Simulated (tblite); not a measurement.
**Geometry relaxation of C6H9As (part 1 of 3)**

System: C6H9As.
Method: GFN2-xTB geometry optimisation, gas phase (tblite 0.8.0).

It belongs to a series of runs on one base structure; here: H on C replaced by ethynyl.

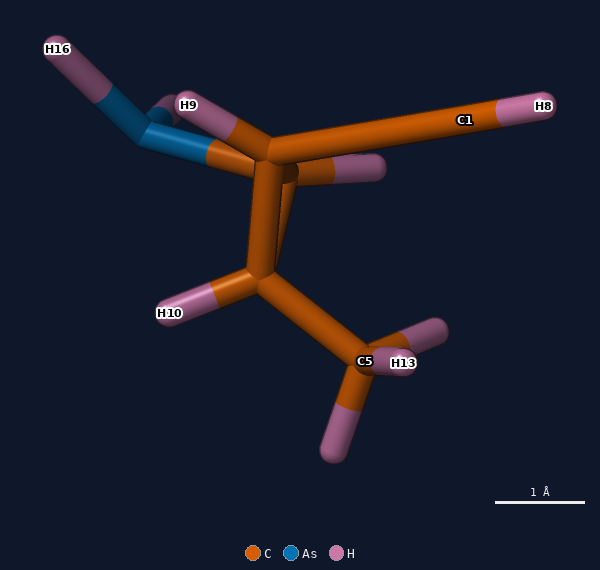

**Figure 1.** The input geometry (stick view, seen at a tilt; atoms are numbered from 1 in the order of the input).

### Results in brief

| quantity | value |
| --- | --- |
| outcome | converged |
| total energy | −536.0068 eV |
| hardware | 1 CPU thread, shared host |
| wall time | 1.5 s |
| peak memory | 0.18 GiB |

### The input
```
{"job": {"kind": "relax", "xc": "GFN2-xTB", "basis": "xTB"}, "charge": 0, "multiplicity": 1}
C      1.827200    -2.221500    -0.577200
C      1.414700    -1.160500    -0.126800
C      0.939900     0.099300     0.434400
C     -0.485400     0.014800     0.983100
C     -1.308700    -1.228500     0.696800
C     -0.179300     0.808300    -0.282100
As    -0.283400     2.744700     0.064900
H      2.180900    -3.139500    -0.987000
H      1.673700     0.762200     0.951600
H     -0.637800     0.573600     1.914800
H     -1.622800    -1.218100    -0.389000
H     -2.219000    -1.175200     1.325800
H     -0.752500    -2.176700     0.907500
H     -0.557800     0.411500    -1.235500
H     -1.022500     3.549000    -1.024800
H      1.025500     3.365500     0.599700
```

The first line tells a small driver script what to run in tblite; the rest is the geometry in Å.

Run as:
```bash
OMP_NUM_THREADS=1 python <driver script> task.json out
```

### Log
```
step      E/eV     max force
  0    -534.22110    3.774
  1    -534.52469    4.633
  2    -535.13263    1.892
  3    -535.30716    1.170
  4    -535.43212    1.049
  5    -535.54874    1.266
  6    -535.66669    0.905
  7    -535.70861    0.444
  8    -535.73446    0.345
  9    -535.75011    0.387
 10    -535.76882    0.321
 11    -535.78034    0.238
 12    -535.78934    0.297
 13    -535.80052    0.392
 14    -535.81519    0.428
 15    -535.82849    0.333
 16    -535.83703    0.193
 17    -535.84191    0.152
 18    -535.84601    0.160
 19    -535.85157    0.263
 20    -535.85872    0.316
 21    -535.86700    0.283
 22    -535.87551    0.280
 23    -535.88312    0.313
 24    -535.88900    0.248
 25    -535.89427    0.153
 26    -535.89956    0.183
 27    -535.90390    0.144
 28    -535.90697    0.143
 29    -535.90959    0.119
 30    -535.91262    0.142
 31    -535.91565    0.141
 32    -535.91789    0.110
 33    -535.91947    0.112
 34    -535.92108    0.116
 35    -535.92312    0.121
 36    -535.92518    0.102
 37    -535.92662    0.085
 38    -535.92764    0.086
 39    -535.92879    0.094
 40    -535.93035    0.116
 41    -535.93210    0.174
 42    -535.93370    0.092
 43    -535.93515    0.169
 44    -535.93691    0.113
 45    -535.93936    0.126
 46    -535.94185    0.102
 47    -535.94323    0.082
 48    -535.94441    0.125
 49    -535.94564    0.101
 50    -535.94713    0.116
 51    -535.94868    0.131
 52    -535.95009    0.086
 53    -535.95085    0.085
 54    -535.95179    0.081
 55    -535.95286    0.106
 56    -535.95405    0.103
 57    -535.95505    0.074
 58    -535.95590    0.071
 59    -535.95666    0.109
 60    -535.95739    0.099
 61    -535.95823    0.086
 62    -535.95911    0.063
 63    -535.95962    0.066
 64    -535.96069    0.127
 65    -535.96203    0.158
 66    -535.96325    0.122
 67    -535.96402    0.067
 68    -535.96461    0.065
 69    -535.96535    0.078
 70    -535.96612    0.103
 71    -535.96699    0.095
 72    -535.96762    0.048
 73    -535.96801    0.048
 74    -535.96827    0.061
 75    -535.96868    0.059
 76    -535.96901    0.055
 77    -535.96939    0.058
 78    -535.96979    0.061
 79    -535.97015    0.064
 80    -535.97038    0.038
 81    -535.97055    0.035
 82    -535.97074    0.036
 83    -535.97101    0.052
 84    -535.97136    0.058
 85    -535.97174    0.057
 86    -535.97213    0.064
 87    -535.97261    0.054
 88    -535.97296    0.039
 89    -535.97330    0.043
 90    -535.97366    0.052
 91    -535.97413    0.053
 92    -535.97476    0.053
 93    -535.97543    0.054
 94    -535.97576    0.099
 95    -535.97618    0.037
 96    -535.97643    0.038
 97    -535.97669    0.029
 98    -535.97688    0.029
 99    -535.97705    0.032
100    -535.97736    0.040
101    -535.97786    0.056
102    -535.97869    0.093
103    -535.97986    0.125
104    -535.98121    0.141
105    -535.98262    0.139
106    -535.98428    0.160
107    -535.98634    0.227
108    -535.98098    0.389
109    -535.98930    0.139
110    -535.99074    0.098
111    -535.98725    0.366
112    -535.99347    0.095
113    -535.99478    0.100
114    -535.99380    0.315
115    -535.99756    0.097
116    -535.99842    0.092
117    -535.99972    0.082
118    -536.00017    0.064
119    -536.00094    0.053
120    -536.00167    0.057
121    -536.00294    0.056
122    -536.00372    0.064
123    -536.00436    0.042
124    -536.00472    0.048
125    -536.00492    0.036
126    -536.00518    0.025
127    -536.00532    0.020
128    -536.00559    0.026
129    -536.00578    0.027
130    -536.00592    0.030
131    -536.00602    0.034
132    -536.00611    0.031
133    -536.00621    0.023
134    -536.00632    0.017
135    -536.00644    0.022
136    -536.00653    0.028
137    -536.00661    0.025
138    -536.00668    0.023
139    -536.00674    0.018
140    -536.00677    0.011
141    -536.00679    0.008
```

### Trajectory as extended XYZ (Å, eV, eV/Å), 30 of the 142 frames kept, from step=0 to step=141
```
16
Properties=species:S:1:pos:R:3:forces:R:3 step=0 energy=-534.22110
C     1.8272   -2.2215   -0.5772   -0.7040   1.8890   0.7470
C     1.4147   -1.1605   -0.1268    1.1040  -1.2070  -0.5680
C     0.9399    0.0993    0.4344   -0.0960  -1.0730  -0.2820
C    -0.4854    0.0148    0.9831    0.5770   0.2870  -1.0750
C    -1.3087   -1.2285    0.6968   -0.3280  -0.2480   0.0380
C    -0.1793    0.8083   -0.2821    0.5550   0.4880  -0.1990
As   -0.2834    2.7447    0.0649   -2.5010   0.4590   2.7890
H     2.1809   -3.1395   -0.9870   -0.2580   0.5500   0.2530
H     1.6737    0.7622    0.9516   -0.4530  -0.8050  -0.3080
H    -0.6378    0.5736    1.9148   -0.2250  -0.2810  -0.3490
H    -1.6228   -1.2181   -0.3890    0.3160  -0.2670   1.2600
H    -2.2190   -1.1752    1.3258    0.4640  -0.2680  -0.4210
H    -0.7525   -2.1767    0.9075   -0.5090   0.7950  -0.1510
H    -0.5578    0.4115   -1.2355    0.2740   0.1660   0.4460
H    -1.0225    3.5490   -1.0248    1.4110  -0.2900  -0.6420
H     1.0255    3.3655    0.5997    0.3750  -0.1960  -1.5360
16
Properties=species:S:1:pos:R:3:forces:R:3 step=5 energy=-535.54874
C     1.8192   -2.1934   -0.5747   -0.0300   0.1870   0.0110
C     1.4715   -1.1282   -0.1417   -0.1770   0.1890  -0.2870
C     0.9276    0.0856    0.4067    0.1120  -0.4370  -0.1780
C    -0.4801    0.0127    0.9283    0.3890   0.2190  -0.5290
C    -1.3033   -1.2044    0.7134   -0.7050  -0.9860  -0.3650
C    -0.1525    0.8946   -0.2634   -0.5020  -0.0050   0.1300
As   -0.4992    2.7945    0.3167    0.3840   0.0530  -0.4220
H     2.1660   -3.1057   -0.9693   -0.0120   0.1370   0.0900
H     1.6525    0.6637    0.9454    0.3410   0.1750   0.4610
H    -0.6513    0.5274    1.8491   -0.1190   0.2230   0.6310
H    -1.6210   -1.2585   -0.3407    0.0700  -0.0700   0.3410
H    -2.2164   -1.1943    1.3242    0.3150   0.0640  -0.1190
H    -0.7664   -2.1418    0.9182   -0.0470   0.2950   0.0900
H    -0.5230    0.4652   -1.2025    0.1100   0.5760   0.1600
H    -0.8147    3.4776   -1.0446    0.5030  -0.3630   0.3790
H     0.9836    3.3138    0.3908   -0.6320  -0.2550  -0.3940
16
Properties=species:S:1:pos:R:3:forces:R:3 step=10 energy=-535.76882
C     1.8175   -2.1606   -0.5836   -0.0070   0.0590  -0.0520
C     1.4503   -1.0830   -0.2094   -0.0270   0.1020   0.0150
C     0.9306    0.0921    0.4089   -0.1500   0.2650   0.1030
C    -0.4866   -0.0005    0.9239   -0.0670  -0.0340   0.1490
C    -1.3215   -1.2393    0.7011    0.1750   0.1720   0.1190
C    -0.1786    0.9162   -0.2197    0.0130   0.1630   0.0190
As   -0.5046    2.7949    0.3222    0.0280   0.0260   0.0640
H     2.1643   -3.0758   -0.9526    0.0630  -0.0670  -0.0860
H     1.6676    0.6385    1.0028   -0.1220  -0.1160   0.0030
H    -0.6603    0.5041    1.8807    0.0190  -0.2120  -0.0940
H    -1.6347   -1.3013   -0.3335   -0.0160  -0.0860  -0.1620
H    -2.2036   -1.1951    1.3240   -0.2040  -0.0390   0.1100
H    -0.7619   -2.1328    0.9450    0.0870  -0.2280   0.0660
H    -0.5139    0.5896   -1.1995   -0.0240   0.0740   0.0140
H    -0.6830    3.3999   -1.0263   -0.0200  -0.0720  -0.2770
H     0.9109    3.2621    0.2719    0.2520  -0.0060   0.0090
16
Properties=species:S:1:pos:R:3:forces:R:3 step=15 energy=-535.82849
C     1.8130   -2.1088   -0.6111    0.0010   0.0210  -0.0380
C     1.4230   -1.0357   -0.2412    0.0600  -0.0640   0.0460
C     0.8999    0.1211    0.4185    0.0610  -0.2160  -0.0430
C    -0.5096   -0.0108    0.9344   -0.0360  -0.0180  -0.0580
C    -1.3196   -1.2656    0.7166   -0.1310  -0.1140  -0.0950
C    -0.2036    0.9562   -0.1812   -0.1090  -0.1400   0.0890
As   -0.4683    2.8396    0.3057    0.1080   0.2790  -0.1470
H     2.1721   -3.0331   -0.9640   -0.0270   0.1740  -0.0520
H     1.6357    0.6096    1.0525   -0.0190   0.0890   0.0210
H    -0.6676    0.4320    1.9131   -0.0420   0.0890   0.0810
H    -1.6227   -1.3532   -0.3302    0.0760  -0.0320   0.1360
H    -2.2246   -1.2173    1.3298    0.1630  -0.1000  -0.1310
H    -0.7548   -2.1691    0.9764   -0.1140   0.2310   0.0160
H    -0.5232    0.6819   -1.1826   -0.0460  -0.1160   0.0830
H    -0.6428    3.3265   -1.1166    0.0610  -0.0640   0.1300
H     0.9854    3.2359    0.2359   -0.0080  -0.0180  -0.0370
16
Properties=species:S:1:pos:R:3:forces:R:3 step=19 energy=-535.85157
C     1.8123   -2.0865   -0.6307    0.0130  -0.0010  -0.0280
C     1.4225   -1.0229   -0.2404   -0.0270   0.0290   0.0440
C     0.8863    0.1159    0.4280   -0.0520   0.1050   0.0910
C    -0.5257   -0.0173    0.9436   -0.0230   0.0610   0.0980
C    -1.3262   -1.2759    0.7142    0.0420   0.0620   0.0280
C    -0.2269    0.9609   -0.1540    0.0570   0.0580  -0.0230
As   -0.4376    2.8892    0.2851    0.0070  -0.2460   0.0930
H     2.1778   -2.9990   -0.9893    0.0570  -0.0310  -0.1370
H     1.6133    0.6104    1.0704   -0.0310   0.0380  -0.0020
H    -0.6778    0.4144    1.9306   -0.0450   0.0330   0.0250
H    -1.6090   -1.3814   -0.3271    0.0020   0.0000  -0.1270
H    -2.2255   -1.2447    1.3182   -0.1640  -0.0040   0.0120
H    -0.7608   -2.1591    0.9965    0.1090  -0.0790   0.0480
H    -0.5393    0.6903   -1.1583   -0.0840  -0.0910   0.0620
H    -0.6145    3.2906   -1.1422    0.0780   0.0630  -0.0900
H     1.0236    3.2240    0.2117    0.0620   0.0040  -0.0960
16
Properties=species:S:1:pos:R:3:forces:R:3 step=24 energy=-535.88900
C     1.8157   -2.0387   -0.6747    0.0030   0.0790   0.0080
C     1.4107   -1.0065   -0.2150   -0.0430  -0.0470   0.0630
C     0.8528    0.1160    0.4739    0.0120  -0.0480  -0.0070
C    -0.5633   -0.0089    0.9891    0.0270  -0.0600  -0.0190
C    -1.3351   -1.2863    0.7194    0.0250  -0.0010   0.0870
C    -0.2515    0.9603   -0.1148   -0.0640  -0.1240  -0.0370
As   -0.3686    2.8922    0.2574    0.0090   0.1080  -0.0870
H     2.2036   -2.9225   -1.0924   -0.0290   0.1400  -0.0250
H     1.5672    0.6414    1.1050    0.0340  -0.0580   0.0270
H    -0.7230    0.4105    1.9818   -0.0540  -0.0410  -0.0550
H    -1.5680   -1.4203   -0.3407    0.1330   0.1130   0.1760
H    -2.2708   -1.2954    1.2780    0.0290   0.0740  -0.0580
H    -0.7430   -2.1439    1.0437   -0.0550  -0.0100  -0.0340
H    -0.6087    0.6538   -1.0905    0.0090  -0.0050  -0.1110
H    -0.5325    3.2573   -1.1953    0.0110   0.0050   0.0920
H     1.1068    3.1999    0.1311   -0.0480  -0.1240  -0.0210
16
Properties=species:S:1:pos:R:3:forces:R:3 step=29 energy=-535.90959
C     1.8207   -1.9887   -0.7043    0.0140  -0.0040  -0.0310
C     1.3885   -0.9993   -0.1844    0.0130   0.0110  -0.0150
C     0.8290    0.1145    0.5072    0.0110   0.0120  -0.0350
C    -0.5810   -0.0133    1.0187   -0.0540   0.0600  -0.0220
C    -1.3313   -1.2938    0.7450   -0.0310  -0.0520  -0.0640
C    -0.2807    0.9450   -0.0999    0.0170   0.0450   0.0170
As   -0.3289    2.9011    0.2289   -0.0290  -0.0870   0.0350
H     2.2162   -2.8407   -1.1696    0.0170   0.0130  -0.0370
H     1.5456    0.6399    1.1350    0.0130   0.0110   0.0130
H    -0.7660    0.3995    2.0044    0.0010   0.0950   0.0650
H    -1.5072   -1.4167   -0.3201    0.0140  -0.0090  -0.0810
H    -2.2966   -1.3030    1.2470    0.0410   0.0340   0.0440
H    -0.7455   -2.1510    1.0758   -0.0700  -0.0230   0.0940
H    -0.6438    0.6358   -1.0778    0.0990  -0.0060   0.0520
H    -0.4777    3.2385   -1.2204   -0.0630   0.0160  -0.0620
H     1.1510    3.1411    0.0707    0.0090  -0.1150   0.0290
16
Properties=species:S:1:pos:R:3:forces:R:3 step=34 energy=-535.92108
C     1.8265   -1.9605   -0.7273   -0.0060   0.0260  -0.0190
C     1.3811   -0.9957   -0.1732    0.0180   0.0270  -0.0290
C     0.8204    0.1147    0.5242    0.0020  -0.0030   0.0710
C    -0.5948   -0.0074    1.0330    0.0750  -0.0410   0.0260
C    -1.3328   -1.2964    0.7493    0.0030   0.0840   0.0550
C    -0.2878    0.9391   -0.0907    0.0320   0.0110  -0.0070
As   -0.3191    2.8891    0.2175    0.0130   0.0300  -0.0080
H     2.2278   -2.7930   -1.2217    0.0170  -0.0030  -0.0180
H     1.5391    0.6410    1.1505   -0.0120   0.0020   0.0030
H    -0.7872    0.4208    2.0168    0.0220  -0.0290  -0.0940
H    -1.4699   -1.4161   -0.3238   -0.0380  -0.0780   0.0460
H    -2.3024   -1.2917    1.2382   -0.1040   0.0140  -0.0490
H    -0.7725   -2.1568    1.1162    0.0060   0.0380   0.0110
H    -0.6297    0.6176   -1.0686    0.0120  -0.0200  -0.0410
H    -0.4750    3.2361   -1.2373   -0.0250  -0.0400   0.0380
H     1.1687    3.0683    0.0530   -0.0160  -0.0180   0.0150
16
Properties=species:S:1:pos:R:3:forces:R:3 step=39 energy=-535.92879
C     1.8311   -1.9281   -0.7573    0.0120   0.0180  -0.0060
C     1.3847   -0.9797   -0.1757    0.0450  -0.0340   0.0140
C     0.8193    0.1135    0.5450    0.0210   0.0000  -0.0760
C    -0.5957   -0.0098    1.0399   -0.0750   0.0160  -0.0550
C    -1.3441   -1.2914    0.7643   -0.0380  -0.0780  -0.0250
C    -0.2847    0.9364   -0.0833   -0.0150  -0.0490  -0.0200
As   -0.3056    2.8872    0.2113    0.0030  -0.0390   0.0130
H     2.2411   -2.7477   -1.2682   -0.0090   0.0300  -0.0090
H     1.5323    0.6424    1.1735    0.0170  -0.0110   0.0280
H    -0.7967    0.4290    2.0123    0.0040   0.0070   0.0590
H    -1.4539   -1.4478   -0.3075    0.0060   0.0000   0.0090
H    -2.3364   -1.2757    1.2124    0.0370   0.0540  -0.0040
H    -0.7955   -2.1455    1.1614   -0.0410   0.0030   0.0680
H    -0.6107    0.6053   -1.0648    0.0090   0.0020  -0.0060
H    -0.4755    3.2122   -1.2449    0.0020  -0.0100   0.0220
H     1.1827    3.0085    0.0378    0.0220   0.0890  -0.0110
16
Properties=species:S:1:pos:R:3:forces:R:3 step=44 energy=-535.93691
C     1.8456   -1.8931   -0.7939    0.0230  -0.0140  -0.0010
C     1.4076   -0.9724   -0.1649   -0.0680  -0.0260  -0.0140
C     0.8203    0.1071    0.5546   -0.0280  -0.0260   0.0710
C    -0.6065   -0.0130    1.0353    0.1000  -0.0320   0.0430
C    -1.3625   -1.2947    0.7778    0.0370   0.0740   0.0240
C    -0.2807    0.9175   -0.0926    0.0390   0.0700   0.0180
As   -0.2896    2.8637    0.2144    0.0270   0.0220   0.0000
H     2.2554   -2.6951   -1.3278    0.0400  -0.0360  -0.0370
H     1.5242    0.6357    1.1982   -0.0560  -0.0080  -0.0290
H    -0.8014    0.4366    2.0097   -0.0110  -0.0390  -0.0890
H    -1.4367   -1.4873   -0.2899    0.0560  -0.0480  -0.0040
H    -2.3693   -1.2306    1.1823   -0.0290  -0.0040   0.0340
H    -0.8438   -2.1322    1.2430   -0.0780  -0.0370   0.0080
H    -0.5886    0.5794   -1.0776    0.0020   0.0190   0.0130
H    -0.4832    3.1896   -1.2349    0.0030   0.0350  -0.0200
H     1.2017    2.9977    0.0224   -0.0590   0.0500  -0.0190
16
Properties=species:S:1:pos:R:3:forces:R:3 step=49 energy=-535.94564
C     1.8734   -1.8529   -0.8418   -0.0060  -0.0120   0.0230
C     1.4147   -0.9769   -0.1640    0.0280  -0.0730  -0.0570
C     0.8213    0.0868    0.5733    0.0420  -0.0090  -0.0440
C    -0.6035   -0.0262    1.0332   -0.0690   0.0200   0.0020
C    -1.3837   -1.2939    0.7999   -0.0410  -0.0590   0.0040
C    -0.2626    0.9063   -0.0931   -0.0230  -0.0380   0.0300
As   -0.2683    2.8505    0.2171   -0.0780   0.0390  -0.0380
H     2.2856   -2.6319   -1.4102    0.0170   0.0110   0.0120
H     1.5042    0.6215    1.2283    0.0960  -0.0270   0.0160
H    -0.8114    0.4358    1.9938   -0.0030   0.0370   0.0830
H    -1.3940   -1.5581   -0.2561    0.0090   0.0050   0.0340
H    -2.4090   -1.1718    1.1471   -0.0020   0.0110  -0.0850
H    -0.9398   -2.1231    1.3510    0.0110   0.0080   0.0000
H    -0.5550    0.5672   -1.0830    0.0030   0.0250   0.0300
H    -0.4896    3.1706   -1.2309   -0.0180   0.0480   0.0060
H     1.2100    3.0050   -0.0086    0.0350   0.0140  -0.0170
16
Properties=species:S:1:pos:R:3:forces:R:3 step=53 energy=-535.95085
C     1.8849   -1.8697   -0.8433   -0.0280   0.0250   0.0320
C     1.4157   -0.9937   -0.1722    0.0090   0.0010  -0.0200
C     0.8311    0.0771    0.5688   -0.0270  -0.0180   0.0040
C    -0.5991   -0.0271    1.0335    0.0320  -0.0220   0.0100
C    -1.3898   -1.2937    0.8053    0.0010   0.0140  -0.0140
C    -0.2518    0.9034   -0.0929   -0.0120   0.0270   0.0140
As   -0.2867    2.8540    0.2198    0.0290  -0.0250   0.0030
H     2.3012   -2.6451   -1.4147    0.0010   0.0180   0.0300
H     1.5269    0.6030    1.2222    0.0020  -0.0610  -0.0330
H    -0.8047    0.4440    1.9947    0.0300  -0.0400  -0.0230
H    -1.3881   -1.5753   -0.2458    0.0370   0.0340   0.0010
H    -2.4207   -1.1480    1.1254    0.0060  -0.0160  -0.0370
H    -0.9675   -2.1259    1.3710   -0.0100   0.0820   0.0200
H    -0.5403    0.5724   -1.0861   -0.0210  -0.0070   0.0230
H    -0.5112    3.1950   -1.2224   -0.0240  -0.0040  -0.0120
H     1.1927    3.0386   -0.0069   -0.0240  -0.0070   0.0010
16
Properties=species:S:1:pos:R:3:forces:R:3 step=58 energy=-535.95590
C     1.8969   -1.8514   -0.8674    0.0040  -0.0080  -0.0120
C     1.4144   -0.9955   -0.1815   -0.0280  -0.0300  -0.0210
C     0.8277    0.0582    0.5777    0.0210   0.0280  -0.0180
C    -0.6000   -0.0346    1.0422   -0.0160   0.0530  -0.0070
C    -1.4045   -1.2894    0.8151    0.0150   0.0250  -0.0100
C    -0.2476    0.8997   -0.0789    0.0060   0.0050  -0.0270
As   -0.2770    2.8512    0.2159   -0.0310   0.0200   0.0080
H     2.3310   -2.6013   -1.4569    0.0090  -0.0320   0.0070
H     1.5372    0.5603    1.2312   -0.0070   0.0420   0.0400
H    -0.7992    0.4346    2.0028    0.0200  -0.0020   0.0570
H    -1.3399   -1.6110   -0.2216    0.0410  -0.0160  -0.0030
H    -2.4513   -1.1190    1.0626    0.0060   0.0180  -0.0260
H    -1.0284   -2.0918    1.4490   -0.0220  -0.0250  -0.0120
H    -0.5339    0.5680   -1.0715   -0.0370  -0.0150  -0.0190
H    -0.5269    3.1912   -1.2279   -0.0120  -0.0480   0.0510
H     1.1939    3.0397   -0.0347    0.0290  -0.0160  -0.0090
16
Properties=species:S:1:pos:R:3:forces:R:3 step=63 energy=-535.95962
C     1.9053   -1.8470   -0.8821    0.0100  -0.0140  -0.0120
C     1.4062   -1.0045   -0.1914    0.0110   0.0470   0.0390
C     0.8300    0.0515    0.5764   -0.0110   0.0010  -0.0180
C    -0.5974   -0.0296    1.0473    0.0080  -0.0360   0.0070
C    -1.4085   -1.2792    0.8176    0.0030  -0.0390   0.0040
C    -0.2431    0.8996   -0.0777   -0.0230  -0.0180   0.0320
As   -0.2763    2.8506    0.2202    0.0460  -0.0210   0.0430
H     2.3508   -2.5886   -1.4745   -0.0190  -0.0250   0.0140
H     1.5412    0.5429    1.2391   -0.0210   0.0250  -0.0450
H    -0.7852    0.4287    2.0171    0.0130   0.0250  -0.0210
H    -1.2956   -1.6328   -0.2050    0.0160   0.0050   0.0040
H    -2.4642   -1.0929    1.0117    0.0150   0.0360  -0.0420
H    -1.0761   -2.0705    1.4898   -0.0060  -0.0020  -0.0130
H    -0.5406    0.5601   -1.0667   -0.0050   0.0340   0.0360
H    -0.5487    3.1796   -1.2161   -0.0150  -0.0090  -0.0200
H     1.1947    3.0409   -0.0496   -0.0220  -0.0080  -0.0080
```

Hardware used: one thread of Arm Neoverse N1. The machine was shared with other jobs.
